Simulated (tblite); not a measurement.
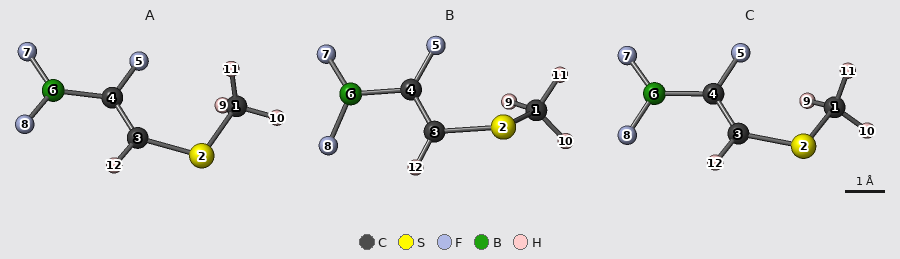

3 geometries from one relaxation of C₃H₄BF₃S, in shuffled order. Style: ball-and-stick. Shown at a tilt.

The calculation used tblite, GFN2-xTB geometry optimisation, gas phase. 

Order the frames from highest to lowest energy.

B, C, A. They are steps 0, 31, 91, at +1.587 eV, +0.092 eV relative to the last. Over 91 geometry steps the energy falls by 1.587 eV. The largest move after the best rigid fit is that of F8, 0.98 Å. Largest moves by element: F 0.98 Å, S 0.89 Å, H 0.87 Å, C 0.43 Å, B 0.12 Å. Some distances before and after: B6–F7 1.470 → 1.316 Å, S2–C3 1.799 → 1.718 Å, C1–H10 1.131 → 1.085 Å, C4–B6 1.575 → 1.540 Å. Bond angles that change, for instance: S2–C3–C4 116.4° → 133.1°, C4–C3–H12 125.3° → 116.2°, C4–B6–F7 116.5° → 124.3°. Among other motions, groups turn about C1–S2 by about 65°, S2–C3 by about 60°.

The GFN2-xTB geometry optimisation behind this (12 atoms in its input) took 0.43 s on one thread of Intel Xeon 6975P-C, with a peak memory of 0.18 GiB. The host was shared, so the time is rough.
